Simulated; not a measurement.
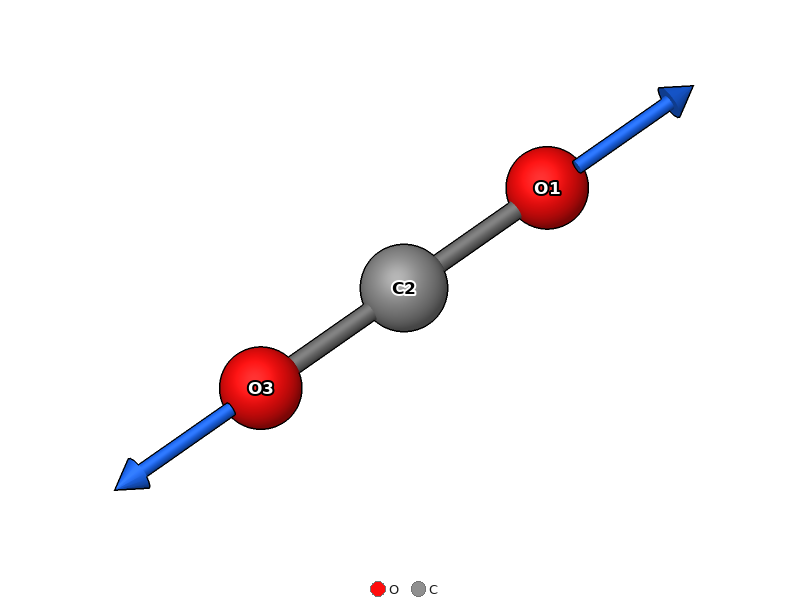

The arrows show one normal mode. Harmonic vibrations computed with RKS PBE0-D4/def2-TZVP at a stationary point of the same level.

What kind of motion is it?

Mostly in-phase stretching of 2 C–O bonds.

Estimate its harmonic wavenumber.

1394 cm⁻¹; it is mode 3 of 4 counted from the lowest.

Timing: the PBE0-D4/def2-TZVP vibrational analysis behind this (3 atoms in its input) took 7 s (wall time) on 4 threads of Intel Xeon at 2.5 GHz. The host was shared, so the time is rough. The program was a development build.
